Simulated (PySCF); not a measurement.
# Atomic calculation, with input and output: Ar²⁺

- system: Ar²⁺, configuration 1s2 2s2 2p6 3s2 3p3 4s1, multiplicity 5.
- method: unrestricted r2SCAN, aug-cc-pV(T+d)Z, non-relativistic, point nucleus (PySCF)

The input:
```python
from pyscf import gto, scf, dft, mp, cc
import basis_set_exchange as bse
mol = gto.M(atom="Ar 0 0 0", charge=2, spin=4, symmetry="D2h",
            basis=gto.basis.parse(bse.get_basis("aug-cc-pV(T+d)Z", elements=["Ar"], fmt="nwchem")))
mf = dft.UKS(mol, xc="R2SCAN")
mf.irrep_nelec = {'Ag': (4, 3), 'B1u': (2, 1), 'B2u': (2, 1), 'B3u': (2, 1)}
mf.kernel()
```

The script is an equivalent of what the driver set up; the driver started from orbitals of its own, so the log can be shorter than this script's would be, and it computed the properties (radii, ⟨L²⟩, response) afterwards. It held the occupations shell by shell, which the script's counts by irreducible representation don't always enforce.

Output (extracts):
```
damping factor = 0
level_shift factor = 0
DIIS = <class 'pyscf.scf.diis.CDIIS'>
diis_start_cycle = 1
diis_space = 10
diis_damp = 0
SCF conv_tol = 1e-09
SCF conv_tol_grad = None
number electrons alpha = 10  beta = 6
XC functionals = R2SCAN
    J. W. Furness, A. D. Kaplan, J. Ning, J. P. Perdew, and J. Sun.,  J. Phys. Chem. Lett. 11, 8208-8215 (2020)
    J. W. Furness, A. D. Kaplan, J. Ning, J. P. Perdew, and J. Sun.,  J. Phys. Chem. Lett. 11, 9248-9248 (2020)
    J. W. Furness, A. D. Kaplan, J. Ning, J. P. Perdew, and J. Sun.,  J. Phys. Chem. Lett. 11, 8208-8215 (2020)
    J. W. Furness, A. D. Kaplan, J. Ning, J. P. Perdew, and J. Sun.,  J. Phys. Chem. Lett. 11, 9248-9248 (2020)
cycle= 1 E= -525.104594457264  delta_E= -0.00211  |g|= 0.0131  |ddm|= 0.172
cycle= 2 E= -525.104610460156  delta_E= -1.6e-05  |g|= 0.00222  |ddm|= 0.019
cycle= 3 E= -525.104610929516  delta_E= -4.69e-07  |g|= 0.000167  |ddm|= 0.00276
cycle= 4 E= -525.104610939214  delta_E= -9.7e-09  |g|= 3.1e-05  |ddm|= 0.00114
cycle= 5 E= -525.104610939543  delta_E= -3.29e-10  |g|= 4.84e-07  |ddm|= 0.000104
converged SCF energy = -525.104610939543  <S^2> = 6.0002697  2S+1 = 5.0001079
```

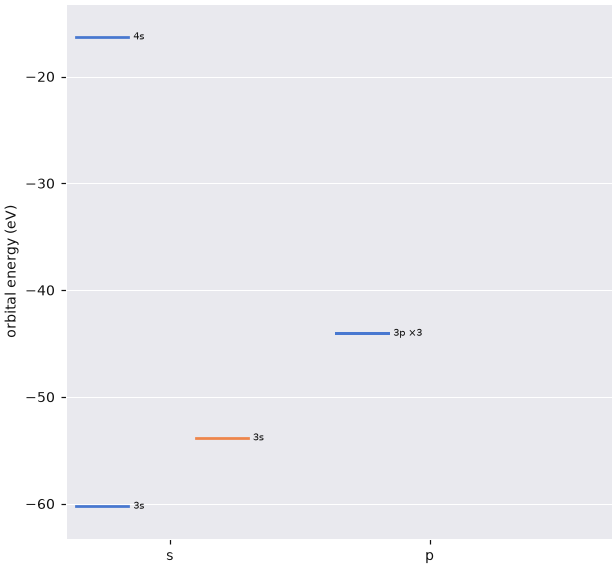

Figure 1. Orbital energies of the mean field, from the top down to −60.2 eV, by angular momentum, α spin at the left of each column and β at the right; ×n counts the orbitals under one label. Empty levels that the record names by l alone aren't drawn. The highest filled orbital is 4s α at −16.3 eV, the lowest empty one p β at −38.0 eV.

Key numbers:

| quantity | value |
| --- | --- |
| outcome | converged |
| total energy | −525.104611 hartree |
| kinetic energy | 523.898577 hartree |
| ⟨S²⟩ | 6.000 |
| SCF iterations | 5 |
| hardware | 1 CPU thread, shared host |
| CPU time | 0.87 s (integrals apart) |

Notes:

The driver held the occupations shell by shell, and empty d levels lie below the filled 4s. The script shown fixes the counts by irreducible representation only, so by itself it can fall to another configuration. This is not the ground configuration of the species.
